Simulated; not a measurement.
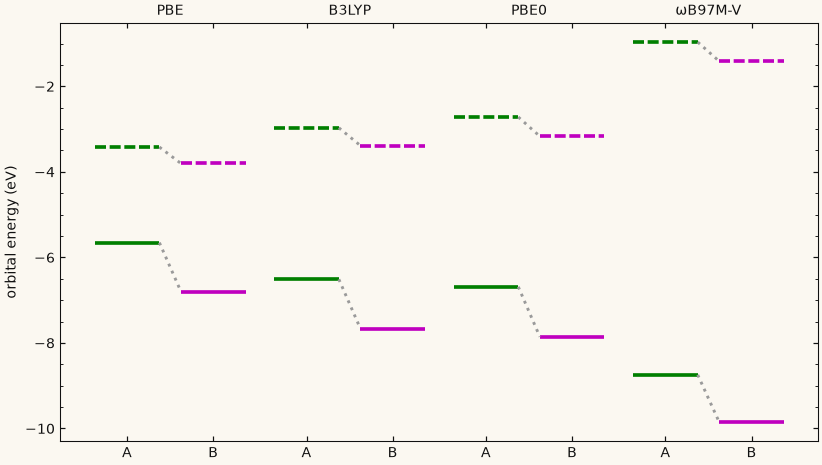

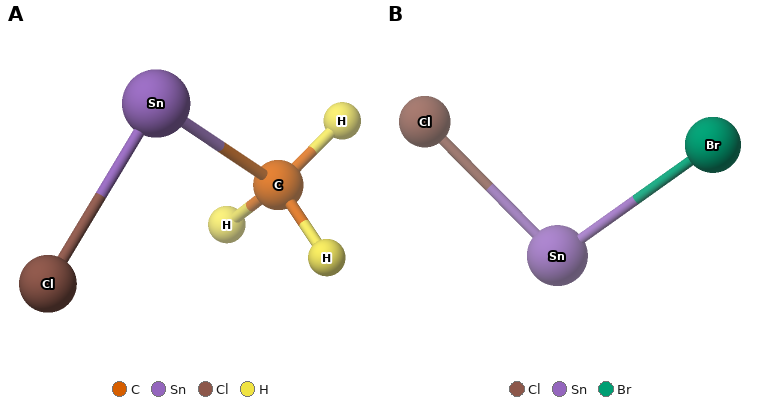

One change: A, CH₃ClSn (SMILES [CH3][Sn][Cl]), becomes B, SnBrCl (SMILES [Cl][Sn][Br]). CH₃ on Sn is replaced by Br. HOMO (solid) and LUMO (dashed) computed in def2-TZVPP at PBE0-D4/def2-TZVP geometries, both minima by their frequencies, gas phase.

What does the change do to HOMO and LUMO?

Answer. PBE: the HOMO falls by 1.14 eV, the LUMO falls by 0.38 eV, and the separation goes from 2.23 to 3.00 eV. B3LYP: the HOMO falls by 1.15 eV, the LUMO falls by 0.42 eV, and the separation goes from 3.54 to 4.28 eV. PBE0: the HOMO falls by 1.17 eV, the LUMO falls by 0.45 eV, and the separation goes from 3.97 to 4.69 eV. ωB97M-V: the HOMO falls by 1.11 eV, the LUMO falls by 0.45 eV, and the separation goes from 7.78 to 8.44 eV.

Do the functionals agree on the effect?

Answer. They agree on the direction for both levels; the HOMO shift lies between −1.17 and −1.11 eV and the LUMO shift between −0.45 and −0.38 eV, while the separations themselves differ by up to 5.5 eV between functionals.

Note: core potentials past krypton; spin-orbit coupling is left out, and with Sn it can shift these values.
